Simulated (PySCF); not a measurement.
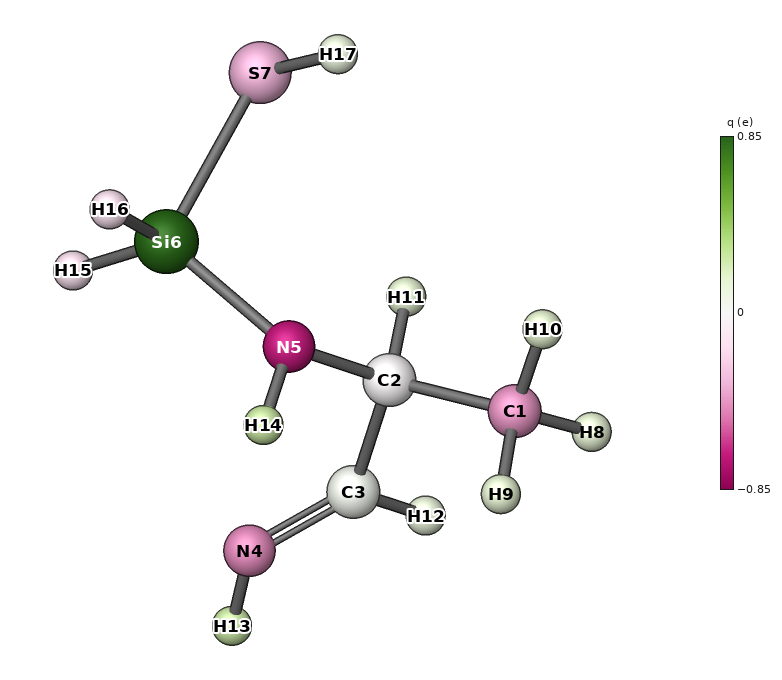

Atoms are coloured by their IAO charges. Computed geometry: GFN2-xTB optimisation. No frequency run is at hand to confirm it as a minimum. Properties computed with PBE0/pcSseg-1, gas phase (PySCF 2.14.0).

### Which atom carries the highest charge (most positive or least negative)?

Si6 (0.83 e).

### And the lowest?

N5 (−0.67 e).

Give the IAO charges atom by atom.

```
atom  value (e)
  C1      −0.42
  C2      −0.02
  C3       0.04
  N4      −0.45
  N5      −0.67
 Si6       0.83
  S7      −0.35
  H8       0.14
  H9       0.14
 H10       0.15
 H11       0.15
 H12       0.11
 H13       0.26
 H14       0.26
 H15      −0.15
 H16      −0.13
 H17       0.10
```

The geometry is semi-empirical. Around Si such bond lengths and angles can be off by a tenth of an ångström or more and by several degrees, and values that hang on the shape move with them.

Run time: the PBE0/pcSseg-1 NMR shielding run behind this (17 atoms in its input) took 67 s of wall time on one thread of Arm Neoverse N1, with a peak memory of 0.83 GiB. The host was shared with other jobs, which can slow a run.
